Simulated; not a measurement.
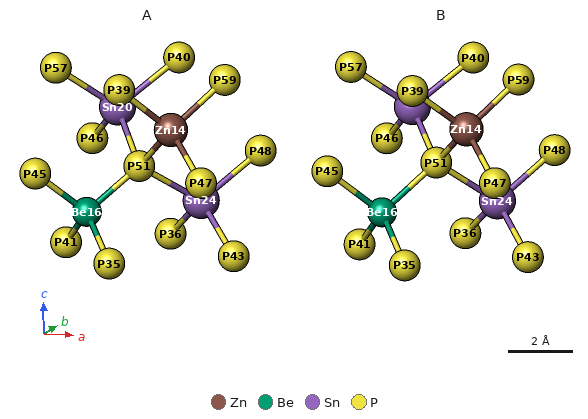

Two geometries of a defect cell of composition Zn15BeSn16P32 (cell charge +1), drawn at one scale. One is the start of a relaxation, the other its converged end. Style: ball-and-stick. Shown: the atoms within 4.2 Å of the atom that moves most (axes of the cell of the calculation (origin shifted)), slightly off an axis.

The calculation used an electronic-structure code, DFT, PBEsol, PAW, plane waves. Settings: plane-wave cutoff 420 eV; k-point mesh 1 × 1 × 1; mesh shifted by (0.25, 0.25, 0.25); collinear spin; atoms relaxed in a fixed cell; force threshold 0.03 eV/Å; at most 80 steps.

> Which of the two is the end point?

Structure A is the relaxed one. The atom that moves furthest is P51 (0.16 Å along [−1 −2 −2]). Largest moves by element: P 0.16 Å, Sn 0.08 Å, Zn 0.07 Å, Be 0.04 Å. The cell doesn't change. Some distances before and after: Be16–P45 2.345 → 2.211 Å, Be16–P51 2.350 → 2.219 Å, Sn20–P51 2.446 → 2.550 Å, Be16–P41 2.316 → 2.213 Å. Bond angles that change, for instance: P51–Zn14–P59 110.3° → 115.0°, Sn20–P51–Sn24 105.7° → 101.7°, P48–Sn24–P51 111.8° → 115.7°. The energy falls by 0.580 eV per cell of the calculation in 5 geometry steps. The largest force component goes from 1 to 0.013 eV/Å. Cost: 7 s on 1 × NVIDIA GB200 with 8 threads of Arm Neoverse-V2, peak memory 2.1 GiB.

Limits of the set-up: the cell is charged, on a uniform background, and energies carry no finite-size correction.
